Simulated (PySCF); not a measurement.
# One shape, several levels: C2H7Sb (SMILES [CH3][SbH][CH3])

We compute a comparison of 6 runs (HF/STO-3G, HF/def2-SVP, PBE0/def2-SVP, M06-2X/def2-SVPD, PBE0/def2-TZVP, MP2/def2-TZVP) of C2H7Sb. 

The calculation is run with PySCF 2.14.0.

## (1) The molecule

C2H7Sb has 10 atoms, charge 0, and is taken as a singlet. SMILES: `[CH3][SbH][CH3]`. The shape is that of a PBE0-D4/def2-TZVP optimisation.

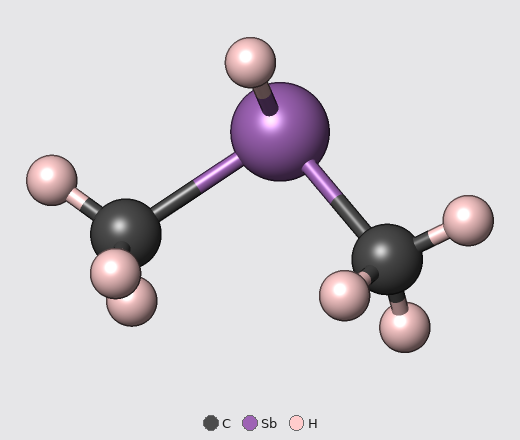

Viewed from a chosen angle; carbon dark grey, antimony purple, hydrogen pink.

## (2) Energy and forces at HF/STO-3G (run 1)

job.py

```python
import pyscf.grad
from pyscf import gto

molecule = gto.M(
    atom='''
C       -0.856200       1.104400      -0.780900
Sb       0.590300      -0.472000      -1.072900
C        0.455400      -1.228200       0.945200
H       -1.853400       0.664000      -0.750400
H       -0.807700       1.804400      -1.615100
H       -0.663100       1.633900       0.151300
H        1.931800       0.538600      -0.726700
H       -0.482800      -1.773500       1.053300
H        1.282400      -1.912500       1.135300
H        0.486300      -0.410100       1.663900
''',
    charge=0,
    max_memory=1860,
    basis='sto-3g',
    verbose=3,
)

mf = molecule.RHF()
mf.conv_tol = 1e-10
mf.kernel()
if not mf.converged:
    mf = mf.newton().run(mf.mo_coeff, mf.mo_occ)

energy = mf.e_tot
print('E = %.10f Eh' % energy)
grad = mf.Gradients().kernel()
dip = mf.dip_moment()
pop, q = mf.mulliken_pop()
```

The run is started by

```sh
$ OMP_NUM_THREADS=1 python job.py
```

Log:

```text
converged SCF energy = -6330.25914196476
[... 9 lines left out ...]
Dipole moment(X, Y, Z, Debye): -0.04227,  0.35561,  0.51287
[... 55 lines left out ...]
charge of    9H =      0.05291
```

Wall time 9.6 s (1 thread of Intel Xeon at 2.50GHz (Skylake/Cascade Lake), shared host); peak memory 0.12 GiB.

## (3) Energy and gradient at HF/def2-SVP (core potential) (run 2)

calc.py

```python
from pyscf import gto, scf

mol = gto.M(
    atom='''
C     -1.617984     2.087014    -1.475687
Sb     1.115505    -0.891951    -2.027487
C      0.860581    -2.320962     1.786169
H     -3.502418     1.254778    -1.418050
H     -1.526332     3.409822    -3.052097
H     -1.253077     3.087624     0.285916
H      3.650573     1.017806    -1.373264
H     -0.912360    -3.351429     1.990449
H      2.423385    -3.614101     2.145406
H      0.918974    -0.774977     3.144315
''',
    basis='def2-svp',
    max_memory=1860,
    verbose=4,
    ecp={'Sb': 'def2-svp'},
    unit='bohr',
)

mf = scf.RHF(mol)
mf.conv_tol = 1e-10
mf.kernel()
if not mf.converged:
    mf = mf.newton().run(mf.mo_coeff, mf.mo_occ)

e_tot = mf.e_tot
print(f'total energy: {e_tot:.8f} hartree')
grad = mf.nuc_grad_method().kernel()
mf.analyze()
```

The run is started by

```sh
$ OMP_NUM_THREADS=1 python calc.py
```

Log:

```text
PySCF version 2.14.0

[... 91 lines left out ...]
MO #4   energy= -4.57619612129244  occ= 2
[... 16 lines left out ...]
MO #21  energy= -0.324659940299995 occ= 2
[... 16 lines left out ...]
MO #38  energy= 0.645216076686246  occ= 0
[... 16 lines left out ...]
MO #55  energy= 1.43787566884402   occ= 0
[... 16 lines left out ...]
MO #72  energy= 2.28542101512036   occ= 0
[... 16 lines left out ...]
MO #89  energy= 55.0972757877402   occ= 0
[... 102 lines left out ...]
Dipole moment(X, Y, Z, Debye): -0.53111,  0.09533,  0.53245
```

It took 25 s on 1 thread of Intel Xeon at 2.50GHz (Skylake/Cascade Lake), shared host; peak memory 0.18 GiB.

Runs 3 to 5 aren't shown in full; the table further down has their settings and results.

## (4) Energy and gradient at MP2/def2-TZVP (core potential) (run 6)

calc.py

```python
import pyscf.grad
from pyscf import gto, mp

mol = gto.M(
    atom='''
C     -0.856200     1.104400    -0.780900
Sb     0.590300    -0.472000    -1.072900
C      0.455400    -1.228200     0.945200
H     -1.853400     0.664000    -0.750400
H     -0.807700     1.804400    -1.615100
H     -0.663100     1.633900     0.151300
H      1.931800     0.538600    -0.726700
H     -0.482800    -1.773500     1.053300
H      1.282400    -1.912500     1.135300
H      0.486300    -0.410100     1.663900
''',
    spin=0,
    ecp={'Sb': 'def2-svp'},
    max_memory=1860,
    verbose=4,
    basis='def2-tzvp',
)

calc0 = mol.RHF()
calc0.conv_tol = 1e-10
calc0.kernel()
if not calc0.converged:
    calc0 = calc0.newton().run(calc0.mo_coeff, calc0.mo_occ)

pt = mp.MP2(calc0, frozen=6).run()
e_tot = pt.e_tot
print('Final energy', e_tot)
grad = pt.Gradients().kernel()
calc0.analyze()
```

The run is started by

```sh
$ OMP_NUM_THREADS=1 python calc.py
```

Log:

```text
PySCF version 2.14.0

[... 109 lines left out ...]
MO #15  energy= -0.571072400205394 occ= 2
[... 27 lines left out ...]
MO #43  energy= 0.473622543779738  occ= 0
[... 27 lines left out ...]
MO #71  energy= 1.29185558231997   occ= 0
[... 27 lines left out ...]
MO #99  energy= 2.44079016939773   occ= 0
[... 27 lines left out ...]
MO #127 energy= 3.49197798685681   occ= 0
[... 28 lines left out ...]
WARN: Weak orthogonality for localized orbitals 2.902041583922409e-09
[... 168 lines left out ...]
Dipole moment(X, Y, Z, Debye): -0.55615,  0.10195,  0.56040
```

It took 3.8 min on 1 thread of Intel Xeon at 2.50GHz (Skylake/Cascade Lake), shared host; peak memory 2 GiB.

## (5) All runs side by side

```csv
run,level,core potential,integration grid,energy (Eh),dipole moment (D) of the reference,HOMO energy (eV),LUMO energy (eV),wall time
1,HF/STO-3G,–,–,-6330.259142,0.63,-6.35,9.19,9.6 s
2,HF/def2-SVP (core potential),def2-svp,–,-318.985514,0.76,-8.83,3.35,25 s
3,PBE0/def2-SVP (core potential),def2-svp,5,-320.498413,0.79,-6.59,0.41,74 s
4,M06-2X/def2-SVPD (core potential),def2-svp,5,-320.458602,0.69,-7.72,0.61,2.9 min
5,PBE0/def2-TZVP (core potential),def2-svp,5,-320.598264,0.77,-6.68,0.01,3.3 min
6,MP2/def2-TZVP (core potential),def2-svp,–,-319.787396,0.80,-8.89,2.52,3.8 min
```

## (6) What came out

| quantity | value |
| --- | --- |
| run 6: total energy | -319.78740 Eh |
| run 6: dipole moment (Hartree–Fock density) | 0.80 D |
| run 6: HOMO energy (Hartree–Fock orbitals) | -8.89 eV |
| run 6: LUMO energy (Hartree–Fock orbitals) | 2.52 eV |
| run 6: HOMO–LUMO gap (Hartree–Fock orbitals) | 11.41 eV |
| run 6: correlation energy (6 core orbitals frozen) | -702.1 mEh |
| run 6: largest force on an atom | 0.335 eV/Å |

**Reading.** Over runs 1, 2, 3, 4, 5 the dipole moment (its size) runs from 0.63 D (HF/STO-3G) to 0.79 D (PBE0/def2-SVP). The two ends differ in method and basis and core potential. Over runs 1, 2, 3, 4, 5 the HOMO–LUMO gap runs from 6.69 eV (PBE0/def2-TZVP) to 15.53 eV (HF/STO-3G). Totals of different functionals can't be ranked against each other. Some runs of one species differ in core potentials or relativity; totals across that change don't compare. In run 1 the basis is minimal, so the values are rough. In run 1 relativity is left out where basis or elements ask for it. All runs together took 12 min, the longest 3.8 min.
